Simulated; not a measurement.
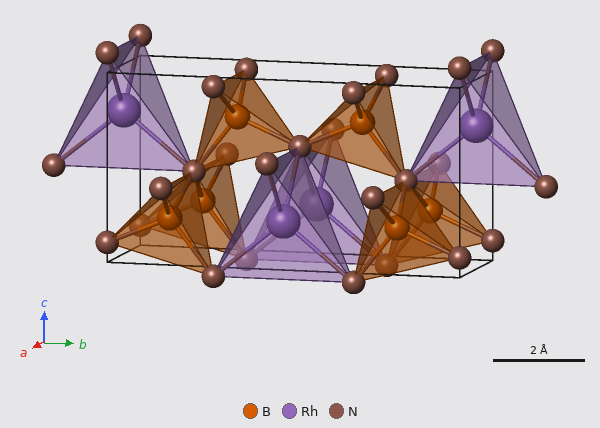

*The starting structure (polyhedral view of the cell 2 times as large as that of the calculation, set on its symmetry axes, seen slightly off an axis; polyhedra are completed across the faces of the cell). An atom can appear more than once, as a periodic image.*

## Geometry relaxation of RhB2N3 (part 1 of 2)

RhB2N3 (Imm2, 6 atoms in the cell), computed with DFT, r2SCAN+rVV10, plane waves, PAW, no spin polarisation.

The structure was built on a prototype by a generator; it need not be a known phase. The geometry comes from this level: PBEsol.

**Log**
```
basis.fft_grid_basis auto: the FFT boxes are laid along the combinations [[1, 1, 0], [0, 1, 1], [0, 0, 1]] of the cell's own vectors, 4.242, 2.620 and 4.761 Å long. The dense box has 36×24×40 points. Along the cell's own vectors, as sized, it would have 40×40×40, 1.85 times as many. Of the 4 symmetry operations that the crystal satisfies within crystal.symmetry.tolerance (time reversal apart; of a slab, those that keep its plane) the dense box along the cell's own vectors carries 4, and the one as laid loses 3 of those. basis.fft_grid_basis: typed keeps the cell's own vectors: state it where this run's energies or levels are differenced outside the engine with another run's, or held beside a run that keeps those vectors.
Engine: dft, aarch64-unknown-linux-gnu
Pseudopotentials: kind: paw
Pseudopotential: B, paw, valence charge 3, recommended cutoff 500 eV (meta_gga), B.paw
Pseudopotential: Rh, paw, valence charge 17, recommended cutoff 500 eV (meta_gga), Rh.paw
Pseudopotential: N, paw, valence charge 5, recommended cutoff 500 eV (meta_gga), N.paw
Functional definition: r2SCAN+rVV10
  parameter k0 = 0.174
  parameter k1 = 0.065
  parameter a1 = 4.9479
  exchange = r2scan_x(k0 = k0, k1 = k1, a1 = a1)
  correlation = r2scan_c + rvv10(11.95, 0.0093)
Crystal: 6 atoms, lattice volume = 45.079 Å³
Basis set: ecut = 500 eV, 1141 PW (Γ), FFT grids on a1+a2, a2+a3, a3, exchange–correlation on 144×96×160 points (64 copies of the dense FFT grid, shifted against one another)
Bands: 25, of which v1, the nominal top of the filled ones, is band 19 counted from 1 (18 counted from 0)
Symmetry: 4 space group operations
Space group: Imm2 (ITA 44), of the structure as read, at distance tolerance 3.6e-5 Å
k-points: 171 of 1000 (time reversal used)
Non-local potential: B, projectors of the file, l = 0: 2, l = 1: 2, l = 2: 1
Non-local potential: Rh, projectors of the file, l = 0: 3, l = 1: 2, l = 2: 2, l = 3: 1
Non-local potential: N, projectors of the file, l = 0: 2, l = 1: 2, l = 2: 1
PAW form: soft (Blöchl's): semilocal exchange-correlation on the pseudo side does not see the compensation charge
rVV10 density: all electrons in the spheres
PAW frozen core: B, regenerated for the run's functional (the file was generated under x = pbe(κ = 0.804, μ = 0.2195149727645171), c = pbe(β = 0.06672455060314922))
PAW frozen core: Rh, regenerated for the run's functional (the file was generated under x = pbe(κ = 0.804, μ = 0.2195149727645171), c = pbe(β = 0.06672455060314922))
PAW frozen core: N, regenerated for the run's functional (the file was generated under x = pbe(κ = 0.804, μ = 0.2195149727645171), c = pbe(β = 0.06672455060314922))
PAW one-centre angular grid: B, 302 points (default); XC on 160 Gauss nodes
PAW one-centre angular grid: Rh, 590 points (default); XC on 160 Gauss nodes
PAW one-centre angular grid: N, 302 points (default); XC on 160 Gauss nodes
Initial density: superposition of atomic densities (neutral atoms: chi_scale 0, normalization atom), corrected by the library's trained network
Initial wavefunctions: pseudopotential atomic-orbital guess
Functional: x = r2scan, c = r2scan + rvv10(b = 11.95, C = 0.0093); τ floored in thin density (d = 2e-4 eV/Å³)
SCF iter   1: F=—  HF=-7882.242100 eV  |F-HF|=—  |Δ(HF+E_count)|=         —  Δρ=3.31e-2  dr2=2.65e-1  dr2_τ=6.41e-1  ethr=1.77e-3  ⟨swp⟩=6.6  Hψ=19611  notcnv=0  defer=2
preconditioner: auto → Kerker (q_TF=auto, 2.652 Å⁻¹)  [metal: Δε(μ)=0.067 eV  Ē_g=13.823 eV  σ=0.030 eV  W_gap=0.49  n_scr=10 (ndim 8)  ℏωp=30.3 eV  f_vac=0.000  D(μ)=0.48/eV (n_scr^D=0)]
SCF iter   2: F=—  HF=-7882.439387 eV  |F-HF|=—  |Δ(HF+E_count)|=   1.97e-1  Δρ=1.76e-2  dr2=5.98e-2  dr2_τ=5.64e-3  ethr=6.98e-4  ⟨swp⟩=3.0  Hψ=8983  notcnv=0  defer=185
preconditioner: auto → none  [insulator: Δε(μ)=0.072 eV  Ē_g=13.823 eV  σ=0.030 eV  W_gap=0.52  n_scr=10 (ndim 8)  ℏωp=30.3 eV  f_vac=0.000  D(μ)=0.49/eV (n_scr^D=0)  ε∞_Penn≈5.8]
SCF iter   3: F=—  HF=-7882.443097 eV  |F-HF|=—  |Δ(HF+E_count)|=   3.71e-3  Δρ=9.67e-3  dr2=4.98e-2  dr2_τ=4.86e-3  ethr=1.57e-4  ⟨swp⟩=2.1  Hψ=7479  notcnv=0  defer=14
automatic band count: iteration 3 solves 24 bands in place of 25: the levels show a gap, and the empty bands left out lie too high to hold charge; the band table lists the bands solved (type scf.n_extra_bands for more)
SCF iter   4: F=—  HF=-7882.438274 eV  |F-HF|=—  |Δ(HF+E_count)|=   4.82e-3  Δρ=6.35e-3  dr2=2.38e-2  dr2_τ=2.06e-3  ethr=1.31e-4  ⟨swp⟩=7.3  Hψ=15191  notcnv=0  defer=182
automatic band count: iteration 4 solves 25 bands in place of 24: the levels no longer show a gap clear of their residuals, so the SCF keeps every band
SCF iter   5: F=—  HF=-7882.434751 eV  |F-HF|=—  |Δ(HF+E_count)|=   3.52e-3  Δρ=1.84e-3  dr2=1.28e-3  dr2_τ=5.03e-5  ethr=6.25e-5  ⟨swp⟩=2.0  Hψ=6289  notcnv=0  defer=182
SCF iter   6: F=—  HF=-7882.434695 eV  |F-HF|=—  |Δ(HF+E_count)|=   5.52e-5  Δρ=6.07e-4  dr2=1.23e-4  dr2_τ=3.14e-6  ethr=3.37e-6  ⟨swp⟩=1.4  Hψ=4504  notcnv=0  defer=182
SCF iter   7: F=—  HF=-7882.434695 eV  |F-HF|=—  |Δ(HF+E_count)|=   5.47e-8  Δρ=8.10e-5  dr2=2.13e-6  dr2_τ=1.31e-7  ethr=3.25e-7  ⟨swp⟩=2.5  Hψ=6507  notcnv=0  defer=182
SCF iter   8: F=—  HF=-7882.434696 eV  |F-HF|=—  |Δ(HF+E_count)|=   8.09e-7  Δρ=2.07e-5  dr2=1.07e-7  dr2_τ=1.69e-8  ethr=5.60e-9  ⟨swp⟩=2.1  Hψ=6353  notcnv=0  defer=182
SCF iter   9: F=-7882.434696 eV  HF=-7882.434696 eV  |F-HF|=2.46e-10  |Δ(HF+E_count)|=   8.01e-9  Δρ=4.75e-6  dr2=3.53e-9  dr2_τ=6.43e-10  ethr=2.63e-10  ⟨swp⟩=4.7  Hψ=14445  notcnv=0
SCF 1 converged in 9 iterations: F = -7882.434696 eV  dr2 = 3.53e-9
  greatest PAW one-centre occupation: 1.001 electrons in one spin orbital (limit 2), on the Rh atom at site 2 (counted from 0), in its partial waves of l = 1
relax step   1: F+E_penalty+E_count = -7882.43469632 eV  Δ(F+E_penalty+E_count) = +0.000e0 eV  max|allowed force component| = 2.803e-1 eV/Å  Δτ_max = 0.0000 Å  P = +2.198 GPa  Ω = 45.079 Å³  (9 SCF iters, dr2 threshold 1.00e-7 eV, accepted)
Crystal: 6 atoms, lattice volume = 45.289 Å³
Basis set: ecut = 500 eV, 1157 PW (Γ), FFT grids on a1+a2, a2+a3, a3, exchange–correlation on 144×96×160 points (64 copies of the dense FFT grid, shifted against one another)
rVV10 density: all electrons in the spheres
Initial density: handed on by an earlier stage of this run
Initial wavefunctions: those handed on with the density
iter 1 solved again at ethr=4.31e-6 eV; its pass at ethr=3.10e-3 eV (dr2=1.64e-3 eV) is discarded
SCF iter   1: F=—  HF=-7882.436523 eV  |F-HF|=—  |Δ(HF+E_count)|=         —  Δρ=2.28e-3  dr2=1.59e-3  dr2_τ=3.86e-3  ethr=4.31e-6  ⟨swp⟩=2.0  Hψ=23000  notcnv=0
preconditioner: auto → Kerker (q_TF=auto, 2.650 Å⁻¹)  [metal: Δε(μ)=0.059 eV  Ē_g=13.758 eV  σ=0.030 eV  W_gap=0.44  n_scr=10 (ndim 8)  ℏωp=30.2 eV  f_vac=0.000  D(μ)=0.54/eV (n_scr^D=0)]
SCF iter   2: F=—  HF=-7882.438259 eV  |F-HF|=—  |Δ(HF+E_count)|=   1.74e-3  Δρ=1.05e-3  dr2=2.12e-4  dr2_τ=3.85e-5  ethr=4.18e-6  ⟨swp⟩=3.0  Hψ=7501  notcnv=0
SCF iter   3: F=—  HF=-7882.438256 eV  |F-HF|=—  |Δ(HF+E_count)|=   2.72e-6  Δρ=4.38e-4  dr2=5.68e-5  dr2_τ=3.28e-6  ethr=5.57e-7  ⟨swp⟩=2.0  Hψ=7043  notcnv=0
SCF iter   4: F=—  HF=-7882.438254 eV  |F-HF|=—  |Δ(HF+E_count)|=   2.05e-6  Δρ=9.68e-5  dr2=4.22e-6  dr2_τ=1.38e-7  ethr=1.50e-7  ⟨swp⟩=2.4  Hψ=6780  notcnv=0
SCF iter   5: F=-7882.438254 eV  HF=-7882.438254 eV  |F-HF|=4.28e-8  |Δ(HF+E_count)|=   3.98e-7  Δρ=2.99e-5  dr2=2.62e-7  dr2_τ=2.01e-8  ethr=1.58e-9  ⟨swp⟩=4.9  Hψ=15028  notcnv=0
SCF 2 converged in 5 iterations: F = -7882.438254 eV  dr2 = 2.62e-7
relax step   2: F+E_penalty+E_count = -7882.43825382 eV  Δ(F+E_penalty+E_count) = -3.558e-3 eV  max|allowed force component| = 1.325e-1 eV/Å  Δτ_max = 0.0041 Å  P = +0.576 GPa  Ω = 45.289 Å³  energy of the carried Pulay correction = -9.565e-5 eV  (5 SCF iters, dr2 threshold 6.00e-7 eV, accepted)
Crystal: 6 atoms, lattice volume = 45.385 Å³
rVV10 density: all electrons in the spheres
iter 1 solved again at ethr=1.11e-6 eV; its pass at ethr=3.10e-3 eV (dr2=4.22e-4 eV) is discarded
SCF iter   1: F=—  HF=-7882.438978 eV  |F-HF|=—  |Δ(HF+E_count)|=         —  Δρ=1.00e-3  dr2=4.36e-4  dr2_τ=7.58e-4  ethr=1.11e-6  ⟨swp⟩=2.0  Hψ=22400  notcnv=0
preconditioner: auto → Kerker (q_TF=auto, 2.649 Å⁻¹)  [metal: Δε(μ)=0.060 eV  Ē_g=13.734 eV  σ=0.030 eV  W_gap=0.45  n_scr=10 (ndim 8)  ℏωp=30.2 eV  f_vac=0.000  D(μ)=0.52/eV (n_scr^D=0)]
SCF iter   2: F=—  HF=-7882.439281 eV  |F-HF|=—  |Δ(HF+E_count)|=   3.03e-4  Δρ=4.84e-4  dr2=7.32e-5  dr2_τ=9.02e-6  ethr=1.11e-6  ⟨swp⟩=2.7  Hψ=7486  notcnv=0
SCF iter   3: F=—  HF=-7882.439270 eV  |F-HF|=—  |Δ(HF+E_count)|=   1.11e-5  Δρ=2.03e-4  dr2=1.54e-5  dr2_τ=7.91e-7  ethr=1.93e-7  ⟨swp⟩=2.0  Hψ=6308  notcnv=0
SCF iter   4: F=—  HF=-7882.439267 eV  |F-HF|=—  |Δ(HF+E_count)|=   2.53e-6  Δρ=4.76e-5  dr2=1.04e-6  dr2_τ=1.19e-7  ethr=4.06e-8  ⟨swp⟩=2.7  Hψ=6834  notcnv=0
SCF iter   5: F=-7882.439267 eV  HF=-7882.439267 eV  |F-HF|=1.24e-7  |Δ(HF+E_count)|=   1.01e-7  Δρ=2.25e-5  dr2=2.33e-7  dr2_τ=4.07e-8  ethr=1.58e-9  ⟨swp⟩=4.1  Hψ=13732  notcnv=0
SCF 3 converged in 5 iterations: F = -7882.439267 eV  dr2 = 2.33e-7
relax step   3: F+E_penalty+E_count = -7882.43926698 eV  Δ(F+E_penalty+E_count) = -1.013e-3 eV  max|allowed force component| = 5.481e-2 eV/Å  Δτ_max = 0.0026 Å  P = -0.218 GPa  Ω = 45.385 Å³  energy of the carried Pulay correction = -1.393e-4 eV  (5 SCF iters, dr2 threshold 6.00e-7 eV, accepted)
Crystal: 6 atoms, lattice volume = 45.366 Å³
rVV10 density: all electrons in the spheres
iter 1 solved again at ethr=3.94e-7 eV; its pass at ethr=3.10e-3 eV (dr2=1.50e-4 eV) is discarded
SCF iter   1: F=—  HF=-7882.439479 eV  |F-HF|=—  |Δ(HF+E_count)|=         —  Δρ=6.23e-4  dr2=1.55e-4  dr2_τ=1.37e-4  ethr=3.94e-7  ⟨swp⟩=2.6  Hψ=21487  notcnv=0
preconditioner: auto → Kerker (q_TF=auto, 2.649 Å⁻¹)  [metal: Δε(μ)=0.061 eV  Ē_g=13.741 eV  σ=0.030 eV  W_gap=0.46  n_scr=10 (ndim 8)  ℏωp=30.2 eV  f_vac=0.000  D(μ)=0.51/eV (n_scr^D=0)]
SCF iter   2: F=—  HF=-7882.439503 eV  |F-HF|=—  |Δ(HF+E_count)|=   2.36e-5  Δρ=2.87e-4  dr2=2.60e-5  dr2_τ=3.63e-6  ethr=3.94e-7  ⟨swp⟩=2.6  Hψ=6863  notcnv=0
SCF iter   3: F=—  HF=-7882.439499 eV  |F-HF|=—  |Δ(HF+E_count)|=   4.29e-6  Δρ=1.24e-4  dr2=5.97e-6  dr2_τ=4.59e-7  ethr=6.84e-8  ⟨swp⟩=2.0  Hψ=6328  notcnv=0
SCF iter   4: F=—  HF=-7882.439497 eV  |F-HF|=—  |Δ(HF+E_count)|=   1.20e-6  Δρ=2.84e-5  dr2=4.40e-7  dr2_τ=8.46e-8  ethr=1.57e-8  ⟨swp⟩=2.7  Hψ=6945  notcnv=0
SCF iter   5: F=-7882.439497 eV  HF=-7882.439497 eV  |F-HF|=6.42e-9  |Δ(HF+E_count)|=   5.39e-8  Δρ=1.31e-5  dr2=6.03e-8  dr2_τ=4.35e-9  ethr=1.02e-9  ⟨swp⟩=4.0  Hψ=13463  notcnv=0
SCF 4 converged in 5 iterations: F = -7882.439497 eV  dr2 = 6.03e-8
relax step   4: F+E_penalty+E_count = -7882.43949737 eV  Δ(F+E_penalty+E_count) = -2.304e-4 eV  max|allowed force component| = 2.166e-2 eV/Å  Δτ_max = 0.0023 Å  P = -0.058 GPa  Ω = 45.366 Å³  energy of the carried Pulay correction = -1.306e-4 eV  (5 SCF iters, dr2 threshold 3.88e-7 eV, accepted)
Crystal: 6 atoms, lattice volume = 45.364 Å³
rVV10 density: all electrons in the spheres
iter 1 solved again at ethr=1.24e-7 eV; its pass at ethr=3.10e-3 eV (dr2=4.70e-5 eV) is discarded
SCF iter   1: F=—  HF=-7882.439455 eV  |F-HF|=—  |Δ(HF+E_count)|=         —  Δρ=5.02e-4  dr2=4.67e-5  dr2_τ=2.50e-4  ethr=1.24e-7  ⟨swp⟩=2.3  Hψ=21282  notcnv=0
preconditioner: auto → Kerker (q_TF=auto, 2.649 Å⁻¹)  [metal: Δε(μ)=0.062 eV  Ē_g=13.743 eV  σ=0.030 eV  W_gap=0.47  n_scr=10 (ndim 8)  ℏωp=30.2 eV  f_vac=0.000  D(μ)=0.50/eV (n_scr^D=0)]
SCF iter   2: F=—  HF=-7882.439513 eV  |F-HF|=—  |Δ(HF+E_count)|=   5.77e-5  Δρ=2.57e-4  dr2=1.20e-5  dr2_τ=1.43e-6  ethr=1.23e-7  ⟨swp⟩=2.3  Hψ=7003  notcnv=0
SCF iter   3: F=—  HF=-7882.439512 eV  |F-HF|=—  |Δ(HF+E_count)|=   9.92e-7  Δρ=9.41e-5  dr2=2.54e-6  dr2_τ=3.47e-7  ethr=3.16e-8  ⟨swp⟩=2.1  Hψ=7172  notcnv=0
SCF iter   4: F=—  HF=-7882.439512 eV  |F-HF|=—  |Δ(HF+E_count)|=   9.42e-8  Δρ=2.72e-5  dr2=2.29e-7  dr2_τ=1.75e-8  ethr=6.68e-9  ⟨swp⟩=2.8  Hψ=7584  notcnv=0
SCF iter   5: F=-7882.439512 eV  HF=-7882.439512 eV  |F-HF|=1.08e-8  |Δ(HF+E_count)|=   6.46e-9  Δρ=9.98e-6  dr2=3.83e-8  dr2_τ=6.63e-9  ethr=1.09e-10  ⟨swp⟩=4.9  Hψ=14746  notcnv=0
SCF 5 converged in 5 iterations: F = -7882.439512 eV  dr2 = 3.83e-8
relax step   5: F+E_penalty+E_count = -7882.43951154 eV  Δ(F+E_penalty+E_count) = -1.416e-5 eV  max|allowed force component| = 2.035e-2 eV/Å  Δτ_max = 0.0019 Å  P = -0.002 GPa  Ω = 45.364 Å³  energy of the carried Pulay correction = -1.298e-4 eV  (5 SCF iters, dr2 threshold 4.16e-8 eV, accepted)
rVV10 density: all electrons in the spheres
iter 1 solved again at ethr=5.18e-8 eV; its pass at ethr=3.10e-3 eV (dr2=1.97e-5 eV) is discarded
```

The r2SCAN+rVV10 relaxation behind this (6 atoms in its input) took 2.6 min of wall time on 2 threads of Arm Neoverse V2, with a peak memory of 0.7 GiB. Command: `dft run input.yaml --threads 2 --pin off --max-ram 2211MiB --backend cpu --events-out ev --progress --plain --runs-dir out`. The host was shared, so the time is rough. The program was a development build.
